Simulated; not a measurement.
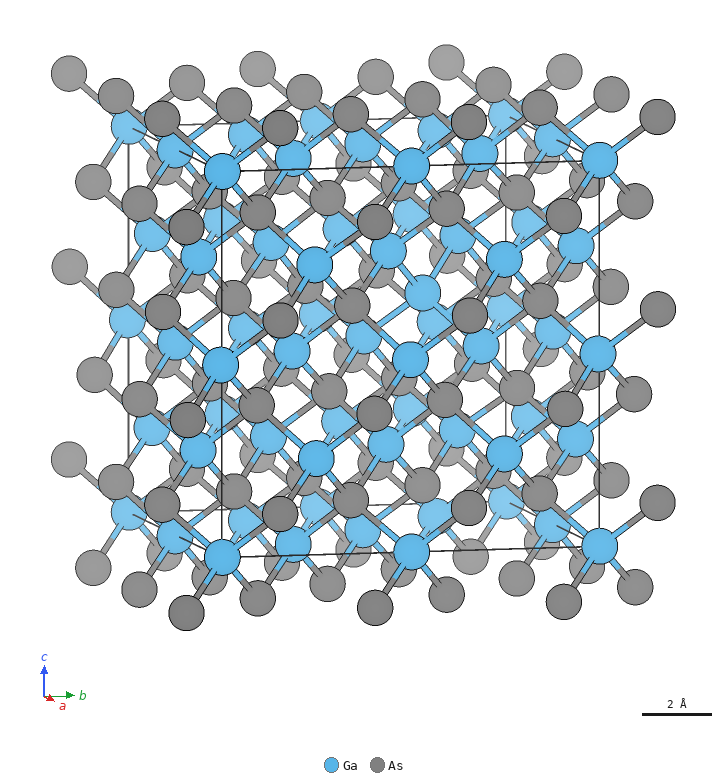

Fig. 1: The starting structure (ball-and-stick view of the cell of the calculation, seen slightly off an axis; bonded neighbours outside the cell are drawn too). Near neighbours in the crystal (not all of them lie inside the picture): Ga has 4 As at 2.39 to 2.56 Å; Ga has 3 As at 2.39 to 2.51 Å and 1 Ga at 2.45 to 2.50 Å; Ga has 4 Ga at 2.45 to 2.50 Å; As has 4 Ga at 2.39 to 2.56 Å.

**Geometry relaxation, with input and output: Ga33As31 (part 1 of 2)**

System: Ga33As31 (defect cell, 64 atoms in the cell).
Method: DFT, PBEsol, PAW, plane waves.

Input
```yaml
crystal:
  lattice:
    - [11.320000, 0.000000, 0.000000]
    - [0.000000, 11.320000, 0.000000]
    - [0.000000, 0.000000, 11.320000]
  atoms:
    - { symbol: Ga, position: [0.000935, 0.001467, 0.000422] }
    - { symbol: Ga, position: [0.999402, 0.997190, 0.498654] }
    - { symbol: Ga, position: [0.002774, 0.502549, 0.000263] }
    - { symbol: Ga, position: [0.001591, 0.499688, 0.498358] }
    - { symbol: Ga, position: [0.500632, 0.999703, 0.997596] }
    - { symbol: Ga, position: [0.499786, 0.000905, 0.499162] }
    - { symbol: Ga, position: [0.499590, 0.497365, 0.998857] }
    - { symbol: Ga, position: [0.497775, 0.500593, 0.500869], spin: 0.4 }
    - { symbol: Ga, position: [0.625743, 0.625113, 0.623649], spin: 0.4 }
    - { symbol: Ga, position: [0.246170, 0.251508, 0.000584] }
    - { symbol: Ga, position: [0.253197, 0.249909, 0.499599] }
    - { symbol: Ga, position: [0.251683, 0.752634, 0.997048] }
    - { symbol: Ga, position: [0.249538, 0.750794, 0.501461] }
    - { symbol: Ga, position: [0.750413, 0.251090, 0.997596] }
    - { symbol: Ga, position: [0.751464, 0.247779, 0.498758] }
    - { symbol: Ga, position: [0.751957, 0.745320, 0.996364] }
    - { symbol: Ga, position: [0.751213, 0.748810, 0.497485], spin: 0.4 }
    - { symbol: Ga, position: [0.250002, 0.000225, 0.248753] }
    - { symbol: Ga, position: [0.248268, 0.001841, 0.751456] }
    - { symbol: Ga, position: [0.248199, 0.498075, 0.250728] }
    - { symbol: Ga, position: [0.249275, 0.501607, 0.749254] }
    - { symbol: Ga, position: [0.752265, 0.998480, 0.249289] }
    - { symbol: Ga, position: [0.752127, 0.000273, 0.749908] }
    - { symbol: Ga, position: [0.747851, 0.497547, 0.249408] }
    - { symbol: Ga, position: [0.750887, 0.503041, 0.750995], spin: 0.4 }
    - { symbol: Ga, position: [0.000154, 0.250514, 0.249137] }
    - { symbol: Ga, position: [0.000181, 0.246460, 0.751255] }
    - { symbol: Ga, position: [0.001377, 0.748701, 0.246958] }
    - { symbol: Ga, position: [0.999104, 0.749128, 0.750877] }
    - { symbol: Ga, position: [0.498423, 0.247815, 0.247920] }
    - { symbol: Ga, position: [0.501231, 0.253970, 0.750644] }
    - { symbol: Ga, position: [0.497577, 0.748124, 0.250272] }
    - { symbol: Ga, position: [0.497963, 0.749933, 0.753912], spin: 0.4 }
    - { symbol: As, position: [0.122483, 0.124565, 0.123502] }
    - { symbol: As, position: [0.124784, 0.125001, 0.625286] }
    - { symbol: As, position: [0.122157, 0.624828, 0.124653] }
    - { symbol: As, position: [0.127468, 0.626239, 0.623789] }
    - { symbol: As, position: [0.626167, 0.125077, 0.123837] }
    - { symbol: As, position: [0.624609, 0.123786, 0.624873] }
    - { symbol: As, position: [0.626365, 0.624256, 0.125526] }
    - { symbol: As, position: [0.374630, 0.372971, 0.122451] }
    - { symbol: As, position: [0.375802, 0.375783, 0.620450] }
    - { symbol: As, position: [0.376477, 0.873984, 0.126525] }
    - { symbol: As, position: [0.374672, 0.875208, 0.624046] }
    - { symbol: As, position: [0.874860, 0.373047, 0.123249] }
    - { symbol: As, position: [0.874731, 0.376831, 0.627201] }
    - { symbol: As, position: [0.876170, 0.872967, 0.125991] }
    - { symbol: As, position: [0.875463, 0.875109, 0.625331] }
    - { symbol: As, position: [0.372519, 0.123765, 0.374148] }
    - { symbol: As, position: [0.379237, 0.121359, 0.872792] }
    - { symbol: As, position: [0.372464, 0.625364, 0.373337] }
    - { symbol: As, position: [0.373633, 0.624079, 0.878446] }
    - { symbol: As, position: [0.874464, 0.123641, 0.376186] }
    - { symbol: As, position: [0.873330, 0.126865, 0.875704] }
    - { symbol: As, position: [0.873495, 0.622432, 0.375617] }
    - { symbol: As, position: [0.873687, 0.627337, 0.870916] }
    - { symbol: As, position: [0.125121, 0.373872, 0.376235] }
    - { symbol: As, position: [0.125399, 0.375585, 0.873361] }
    - { symbol: As, position: [0.125781, 0.879153, 0.374419] }
    - { symbol: As, position: [0.124376, 0.875957, 0.874322] }
    - { symbol: As, position: [0.624702, 0.377506, 0.375970] }
    - { symbol: As, position: [0.621672, 0.373887, 0.876568] }
    - { symbol: As, position: [0.624381, 0.875286, 0.370042] }
    - { symbol: As, position: [0.624870, 0.874513, 0.876547] }
  symmetry: { detect: false }
kpoints:
  mp_grid: { grid: [1, 1, 1], shift: [0.25, 0.25, 0.25] }
hamiltonian:
  xc: pbesol
magnetization:
  spin_polarized: true
scf:
  occupations: { method: fermi_dirac, width: 0.01 }
relax:
  f_tol: 0.03
  max_steps: 80
  escape_saddle: false
  adjacent_minimum: "off"
output:
  forces: true
  eigenvalues: true
  populations: true
```

Hardware: 1 × NVIDIA H100 80GB HBM3, 11 threads of AMD EPYC, 108 GiB of memory available, shared host.

Run as:
```bash
dft run in.yaml --threads 11 --pin off --max-ram 102600MiB --runs-dir r --events-out ev --progress --plain --backend cuda --devices 0, --max-vram 75GiB
```

What the program printed
```
Pseudopotentials: kind: paw
Functional definition: PBEsol
  exchange = pbesol_x
  correlation = pbesol_c
Crystal: 64 atoms, lattice volume = 1450.572 Å³
Basis set: ecut = 420 eV, 28353 PW (Γ), exchange–correlation on 160×160×160 points (8 copies of the dense FFT grid, shifted against one another)
Bands: 538, of which v1, the nominal top of the filled ones, is band 447 counted from 1 (446 counted from 0)
Symmetry: 1 space group operations
k-points: 1
Non-local potential: Ga, projectors of the file, l = 0: 2, l = 1: 2, l = 2: 3, l = 3: 1
Non-local potential: As, projectors of the file, l = 0: 2, l = 1: 2, l = 2: 3, l = 3: 1
PAW form: soft (Blöchl's): semilocal exchange-correlation on the pseudo side does not see the compensation charge
PAW frozen core: Ga, regenerated for the run's functional, and the local potential with it (the file was generated under x = pbe(κ = 0.804, μ = 0.2195149727645171), c = pbe(β = 0.06672455060314922))
PAW frozen core: As, regenerated for the run's functional, and the local potential with it (the file was generated under x = pbe(κ = 0.804, μ = 0.2195149727645171), c = pbe(β = 0.06672455060314922))
PAW one-centre angular grid: Ga, 590 points (default); XC on 64 Gauss nodes
PAW one-centre angular grid: As, 590 points (default); XC on 64 Gauss nodes
Initial density: superposition of atomic densities (chi_scale 0.1, normalization cell)
Starting moments: Σ|m| = 2 μB on 5 of 64 sites
Initial wavefunctions: pseudopotential atomic-orbital guess
Functional: x = pbesol(κ = 0.804, μ = 0.12345679012345678), c = pbesol(β = 0.046)
iter 1 solved again at ethr=2.18e-3 eV; its pass at ethr=3.10e-3 eV (dr2=1.95e1 eV) is discarded
SCF iter   1: F=—  HF=-272751.938171 eV  |F-HF|=—  |Δ(HF+E_count)|=         —  Δρ=2.12e-2 (↑2.12e-2 ↓2.03e-2)  dr2=1.96e1  dr2_m=1.57e0  M=1.335 μB ∫|m|=1.346 μB  β_m=0.30  ethr=2.18e-3  ⟨swp⟩=1.0  Hψ=4794  notcnv=0
preconditioner: auto → Kerker (q_TF=auto, 2.517 Å⁻¹)  [metal: Δε(μ)=0.015 eV  Ē_g=14.038 eV  σ=0.010 eV  W_gap=0.36  n_scr=388 (ndim 8)  ℏωp=23.6 eV  f_vac=0.001  D(μ)=46.10/eV (n_scr^D=340)]
spin=Collinear: Kerker preconditioning applied to the charge; magnetization (m = ρ↑ − ρ↓) channel mixes plain (no charge-response kernel on spin).
SCF iter   2: F=—  HF=-272749.736877 eV  |F-HF|=—  |Δ(HF+E_count)|=    2.20e0  Δρ=1.60e-2 (↑1.60e-2 ↓1.56e-2)  dr2=1.17e1  dr2_m=7.90e-1  M=1.813 μB ∫|m|=1.828 μB  β_m=0.30  ethr=2.18e-3  ⟨swp⟩=2.0  Hψ=1252  notcnv=0
preconditioner: auto → Resta (q_TF=auto, 2.517 Å⁻¹)  ε∞=3.7  [insulator: Δε(μ)=0.048 eV  Ē_g=14.233 eV  σ=0.010 eV  W_gap=0.83  n_scr=388 (ndim 8)  ℏωp=23.6 eV  f_vac=0.002  D(μ)=17.21/eV (n_scr^D=80)  ε∞_Penn≈3.7]
spin=Collinear: Resta preconditioning applied to the charge; magnetization (m = ρ↑ − ρ↓) channel mixes plain (no charge-response kernel on spin).
SCF iter   3: F=—  HF=-272747.159143 eV  |F-HF|=—  |Δ(HF+E_count)|=    2.58e0  Δρ=6.52e-3 (↑5.79e-3 ↓6.52e-3)  dr2=7.05e-1  dr2_m=4.00e-1  M=1.861 μB ∫|m|=1.883 μB  β_m=0.30  ethr=1.31e-3  ⟨swp⟩=3.5  Hψ=1511  notcnv=0
SCF iter   4: F=—  HF=-272746.996185 eV  |F-HF|=—  |Δ(HF+E_count)|=   1.63e-1  Δρ=4.34e-3 (↑4.29e-3 ↓4.34e-3)  dr2=2.06e-1  dr2_m=2.03e-1  M=1.979 μB ∫|m|=2.012 μB  β_m=0.30  ethr=7.89e-5  ⟨swp⟩=2.0  Hψ=1834  notcnv=0  defer=170
SCF iter   5: F=—  HF=-272747.049854 eV  |F-HF|=—  |Δ(HF+E_count)|=   5.37e-2  Δρ=3.04e-3 (↑3.04e-3 ↓2.97e-3)  dr2=6.05e-2  dr2_m=1.03e-1  M=1.994 μB ∫|m|=2.038 μB  β_m=0.30  ethr=2.30e-5  ⟨swp⟩=2.0  Hψ=1109  notcnv=0  defer=170
SCF iter   6: F=—  HF=-272747.090346 eV  |F-HF|=—  |Δ(HF+E_count)|=   4.05e-2  Δρ=2.02e-3 (↑2.02e-3 ↓2.02e-3)  dr2=5.04e-3  dr2_m=5.24e-2  M=1.997 μB ∫|m|=2.051 μB  β_m=0.30  ethr=6.77e-6  ⟨swp⟩=3.0  Hψ=1625  notcnv=0  defer=170
SCF iter   7: F=—  HF=-272747.096451 eV  |F-HF|=—  |Δ(HF+E_count)|=   6.11e-3  Δρ=1.44e-3 (↑1.44e-3 ↓1.42e-3)  dr2=9.12e-4  dr2_m=2.67e-2  M=1.998 μB ∫|m|=2.062 μB  β_m=0.30  ethr=5.64e-7  ⟨swp⟩=2.0  Hψ=1812  notcnv=0  defer=170
Mixer restart at iter 7: flushing history
spin-set hold released at iteration 7 (site moments contracting): the magnetisation degrees of freedom join the quasi-Newton model from the next iteration; the mixer history was flushed
SCF iter   8: F=—  HF=-272747.099707 eV  |F-HF|=—  |Δ(HF+E_count)|=   3.26e-3  Δρ=1.02e-3 (↑1.02e-3 ↓1.01e-3)  dr2=5.04e-4  dr2_m=1.36e-2  M=1.999 μB ∫|m|=2.070 μB  β_m=0.65  ethr=1.02e-7  ⟨swp⟩=2.0  Hψ=1230  notcnv=0  defer=170
SCF iter   9: F=—  HF=-272747.104123 eV  |F-HF|=—  |Δ(HF+E_count)|=   4.42e-3  Δρ=4.71e-5 (↑3.64e-5 ↓4.71e-5)  dr2=5.87e-5  dr2_m=1.63e-5  M=2.000 μB ∫|m|=2.096 μB  β_m=0.63  ethr=5.64e-8  ⟨swp⟩=3.0  Hψ=1998  notcnv=0  defer=170
SCF iter  10: F=—  HF=-272747.104142 eV  |F-HF|=—  |Δ(HF+E_count)|=   1.84e-5  Δρ=2.78e-5 (↑2.27e-5 ↓2.78e-5)  dr2=1.84e-5  dr2_m=4.56e-6  M=2.000 μB ∫|m|=2.097 μB  β_m=0.70  ethr=2.52e-9  ⟨swp⟩=9.5  Hψ=5717  notcnv=0
SCF iter  11: F=—  HF=-272747.104156 eV  |F-HF|=—  |Δ(HF+E_count)|=   1.45e-5  Δρ=1.21e-5 (↑9.26e-6 ↓1.21e-5)  dr2=5.68e-6  dr2_m=9.49e-7  M=2.000 μB ∫|m|=2.099 μB  β_m=0.81  ethr=2.06e-9  ⟨swp⟩=4.0  Hψ=3539  notcnv=0
SCF iter  12: F=-272747.104160 eV  HF=-272747.104161 eV  |F-HF|=9.55e-7  |Δ(HF+E_count)|=   5.10e-6  Δρ=3.81e-6 (↑3.64e-6 ↓3.81e-6)  dr2=1.20e-6  dr2_m=4.18e-8  M=2.000 μB ∫|m|=2.099 μB  ethr=6.35e-10  ⟨swp⟩=4.5  Hψ=3640  notcnv=0
SCF 1 converged in 12 iterations: F = -272747.104160 eV  dr2 = 1.20e-6
  greatest PAW one-centre occupation: 0.999 electrons in one spin orbital (limit 2), on the As atom at site 55 (counted from 0), in its partial waves of l = 2
relax step   1: F+E_penalty+E_count = -272747.10416017 eV  Δ(F+E_penalty+E_count) = +0.000e0 eV  max|allowed force component| = 6.601e-1 eV/Å  Δτ_max = 0.0000 Å  (12 SCF iters, dr2 threshold 2.25e-5 eV, accepted)
Initial density: handed on by an earlier stage of this run
Starting moments: Σ|m| = 2 μB on 5 of 64 sites; this step starts from the density that it was given
Initial wavefunctions: those handed on with the density
iter 1 solved again at ethr=8.58e-6 eV; its pass at ethr=3.10e-3 eV (dr2=7.67e-2 eV) is discarded
SCF iter   1: F=—  HF=-272747.518522 eV  |F-HF|=—  |Δ(HF+E_count)|=         —  Δρ=2.04e-3 (↑1.63e-3 ↓2.04e-3)  dr2=7.89e-2  dr2_m=2.00e-2  M=2.000 μB ∫|m|=2.098 μB  β_m=0.30  ethr=8.58e-6  ⟨swp⟩=2.0  Hψ=3026  notcnv=0  defer=170
preconditioner: auto → Resta (q_TF=auto, 2.517 Å⁻¹)  ε∞=3.7  [insulator: Δε(μ)=0.206 eV  Ē_g=14.455 eV  σ=0.010 eV  W_gap=1.00  n_scr=388 (ndim 8)  ℏωp=23.6 eV  f_vac=0.070  D(μ)=0.01/eV (n_scr^D=0)  ε∞_Penn≈3.7]
spin=Collinear: Resta preconditioning applied to the charge; magnetization (m = ρ↑ − ρ↓) channel mixes plain (no charge-response kernel on spin).
SCF iter   2: F=—  HF=-272747.518444 eV  |F-HF|=—  |Δ(HF+E_count)|=   7.78e-5  Δρ=1.45e-3 (↑1.17e-3 ↓1.45e-3)  dr2=3.80e-2  dr2_m=9.94e-3  M=2.000 μB ∫|m|=2.098 μB  β_m=0.65  ethr=8.58e-6  ⟨swp⟩=3.0  Hψ=926  notcnv=0  defer=170
SCF iter   3: F=—  HF=-272747.520228 eV  |F-HF|=—  |Δ(HF+E_count)|=   1.78e-3  Δρ=1.32e-4 (↑1.27e-4 ↓1.32e-4)  dr2=1.86e-3  dr2_m=2.11e-5  M=2.000 μB ∫|m|=2.098 μB  β_m=0.63  ethr=4.25e-6  ⟨swp⟩=3.0  Hψ=1163  notcnv=0  defer=170
SCF iter   4: F=—  HF=-272747.518783 eV  |F-HF|=—  |Δ(HF+E_count)|=   1.44e-3  Δρ=5.48e-5 (↑5.09e-5 ↓5.48e-5)  dr2=1.92e-4  dr2_m=3.70e-6  M=2.000 μB ∫|m|=2.098 μB  β_m=0.74  ethr=2.08e-7  ⟨swp⟩=2.0  Hψ=1556  notcnv=0  defer=170
SCF iter   6: F=-272747.518790 eV  HF=-272747.518790 eV  |F-HF|=3.95e-7  |Δ(HF+E_count)|=   4.81e-6  Δρ=6.96e-6 (↑6.86e-6 ↓6.96e-6)  dr2=3.75e-6  dr2_m=3.96e-8  M=2.000 μB ∫|m|=2.098 μB  ethr=3.05e-9  ⟨swp⟩=8.0  Hψ=4888  notcnv=0
SCF 2 converged in 6 iterations: F = -272747.518790 eV  dr2 = 3.75e-6
  greatest PAW one-centre occupation: 0.999 electrons in one spin orbital (limit 2), on the As atom at site 43 (counted from 0), in its partial waves of l = 2
relax step   2: F+E_penalty+E_count = -272747.51878992 eV  Δ(F+E_penalty+E_count) = -4.146e-1 eV  max|allowed force component| = 1.648e-1 eV/Å  Δτ_max = 0.0827 Å  (6 SCF iters, dr2 threshold 2.72e-5 eV, accepted)
SCF iter   1: F=—  HF=-272747.537727 eV  |F-HF|=—  |Δ(HF+E_count)|=         —  Δρ=6.94e-4 (↑5.40e-4 ↓6.94e-4)  dr2=4.72e-3  dr2_m=2.40e-3  M=2.000 μB ∫|m|=2.098 μB  β_m=0.30  ethr=7.82e-6  ⟨swp⟩=3.5  Hψ=1857  notcnv=0  defer=170
preconditioner: auto → Resta (q_TF=auto, 2.517 Å⁻¹)  ε∞=3.7  [insulator: Δε(μ)=0.206 eV  Ē_g=14.453 eV  σ=0.010 eV  W_gap=1.00  n_scr=388 (ndim 8)  ℏωp=23.6 eV  f_vac=0.070  D(μ)=0.01/eV (n_scr^D=0)  ε∞_Penn≈3.7]
spin=Collinear: Resta preconditioning applied to the charge; magnetization (m = ρ↑ − ρ↓) channel mixes plain (no charge-response kernel on spin).
SCF iter   2: F=—  HF=-272747.538157 eV  |F-HF|=—  |Δ(HF+E_count)|=   4.30e-4  Δρ=4.90e-4 (↑3.84e-4 ↓4.90e-4)  dr2=2.31e-3  dr2_m=1.19e-3  M=2.000 μB ∫|m|=2.098 μB  β_m=0.65  ethr=5.28e-7  ⟨swp⟩=1.0  Hψ=1238  notcnv=0  defer=170
SCF iter   3: F=—  HF=-272747.540532 eV  |F-HF|=—  |Δ(HF+E_count)|=   2.37e-3  Δρ=2.76e-5 (↑2.75e-5 ↓2.76e-5)  dr2=6.02e-5  dr2_m=8.30e-7  M=2.000 μB ∫|m|=2.098 μB  β_m=0.66  ethr=2.59e-7  ⟨swp⟩=2.0  Hψ=1185  notcnv=0  defer=170
SCF iter   4: F=—  HF=-272747.541115 eV  |F-HF|=—  |Δ(HF+E_count)|=   5.84e-4  Δρ=1.16e-5 (↑1.10e-5 ↓1.16e-5)  dr2=8.84e-6  dr2_m=1.44e-7  M=2.000 μB ∫|m|=2.099 μB  β_m=0.71  ethr=6.74e-9  ⟨swp⟩=2.0  Hψ=1800  notcnv=0  defer=170
iter 5 did not close the SCF: its close was put off for a magnetic moment that had not settled (scf_convergence_deferred on its scf_iter line)
SCF iter   5: F=-272747.541115 eV  HF=-272747.541115 eV  |F-HF|=4.41e-7  |Δ(HF+E_count)|=   8.99e-8  Δρ=4.46e-6 (↑4.30e-6 ↓4.46e-6)  dr2=1.17e-6  dr2_m=1.87e-8  M=2.000 μB ∫|m|=2.099 μB  β_m=0.71  ethr=1.90e-10  ⟨swp⟩=9.0  Hψ=4438  notcnv=0
SCF iter   6: F=-272747.541116 eV  HF=-272747.541116 eV  |F-HF|=4.02e-8  |Δ(HF+E_count)|=   1.12e-7  Δρ=1.55e-6 (↑1.52e-6 ↓1.55e-6)  dr2=1.88e-7  dr2_m=1.56e-9  M=2.000 μB ∫|m|=2.099 μB  ethr=1.31e-10  ⟨swp⟩=2.0  Hψ=2884  notcnv=0
SCF 3 converged in 6 iterations: F = -272747.541116 eV  dr2 = 1.88e-7
  greatest PAW one-centre occupation: 0.999 electrons in one spin orbital (limit 2), on the As atom at site 62 (counted from 0), in its partial waves of l = 2
relax step   3: F+E_penalty+E_count = -272747.54111554 eV  Δ(F+E_penalty+E_count) = -2.233e-2 eV  max|allowed force component| = 3.099e-2 eV/Å  Δτ_max = 0.0198 Å  (6 SCF iters, dr2 threshold 1.70e-6 eV, accepted)
SCF iter   1: F=—  HF=-272747.540163 eV  |F-HF|=—  |Δ(HF+E_count)|=         —  Δρ=3.19e-4 (↑2.46e-4 ↓3.19e-4)  dr2=8.34e-4  dr2_m=5.54e-4  M=2.000 μB ∫|m|=2.099 μB  β_m=0.30  ethr=1.00e-6  ⟨swp⟩=3.0  Hψ=1854  notcnv=0  defer=170
preconditioner: auto → Resta (q_TF=auto, 2.517 Å⁻¹)  ε∞=3.7  [insulator: Δε(μ)=0.208 eV  Ē_g=14.452 eV  σ=0.010 eV  W_gap=1.00  n_scr=388 (ndim 8)  ℏωp=23.6 eV  f_vac=0.070  D(μ)=0.01/eV (n_scr^D=0)  ε∞_Penn≈3.7]
spin=Collinear: Resta preconditioning applied to the charge; magnetization (m = ρ↑ − ρ↓) channel mixes plain (no charge-response kernel on spin).
SCF iter   2: F=—  HF=-272747.540290 eV  |F-HF|=—  |Δ(HF+E_count)|=   1.27e-4  Δρ=2.26e-4 (↑1.76e-4 ↓2.26e-4)  dr2=4.35e-4  dr2_m=2.75e-4  M=2.000 μB ∫|m|=2.099 μB  β_m=0.65  ethr=9.33e-8  ⟨swp⟩=1.0  Hψ=1238  notcnv=0  defer=170
SCF iter   3: F=—  HF=-272747.540414 eV  |F-HF|=—  |Δ(HF+E_count)|=   1.24e-4  Δρ=9.47e-6 (↑9.47e-6 ↓9.37e-6)  dr2=7.29e-6  dr2_m=5.21e-8  M=2.000 μB ∫|m|=2.099 μB  β_m=0.67  ethr=4.87e-8  ⟨swp⟩=2.0  Hψ=1164  notcnv=0  defer=170
SCF iter   4: F=—  HF=-272747.542755 eV  |F-HF|=—  |Δ(HF+E_count)|=   2.34e-3  Δρ=4.74e-6 (↑4.41e-6 ↓4.74e-6)  dr2=1.06e-6  dr2_m=5.18e-8  M=2.000 μB ∫|m|=2.099 μB  β_m=0.73  ethr=8.15e-10  ⟨swp⟩=2.0  Hψ=1792  notcnv=0  defer=170
SCF iter   5: F=—  HF=-272747.542755 eV  |F-HF|=—  |Δ(HF+E_count)|=   9.30e-8  Δρ=1.70e-6 (↑1.67e-6 ↓1.70e-6)  dr2=1.62e-7  dr2_m=3.92e-9  M=2.000 μB ∫|m|=2.099 μB  β_m=0.72  ethr=1.19e-10  ⟨swp⟩=2.0  Hψ=1794  notcnv=0  defer=170
SCF iter   6: F=-272747.542755 eV  HF=-272747.542755 eV  |F-HF|=6.52e-9  |Δ(HF+E_count)|=   7.57e-9  Δρ=5.45e-7 (↑5.36e-7 ↓5.45e-7)  dr2=2.22e-8  dr2_m=2.09e-10  M=2.000 μB ∫|m|=2.099 μB  ethr=1.12e-11  ⟨swp⟩=9.0  Hψ=3925  notcnv=0
SCF 4 converged in 6 iterations: F = -272747.542755 eV  dr2 = 2.22e-8
relax step   4: F+E_penalty+E_count = -272747.54275493 eV  Δ(F+E_penalty+E_count) = -1.639e-3 eV  max|allowed force component| = 8.547e-3 eV/Å  Δτ_max = 0.0083 Å  (6 SCF iters, accepted)
```

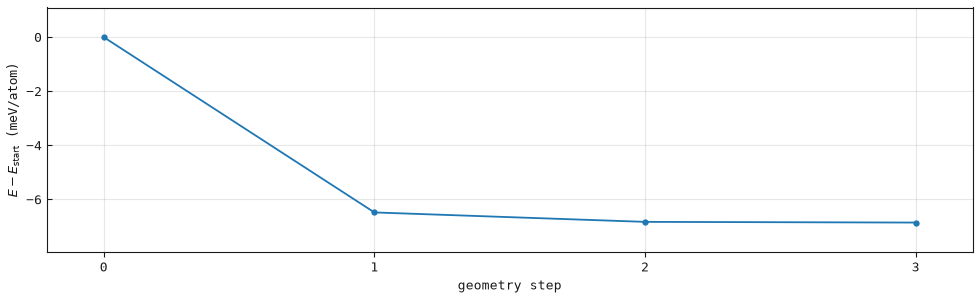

Fig. 2: Progress of the relaxation, step by step (the first geometry is step 0 here and step 1 in the log).
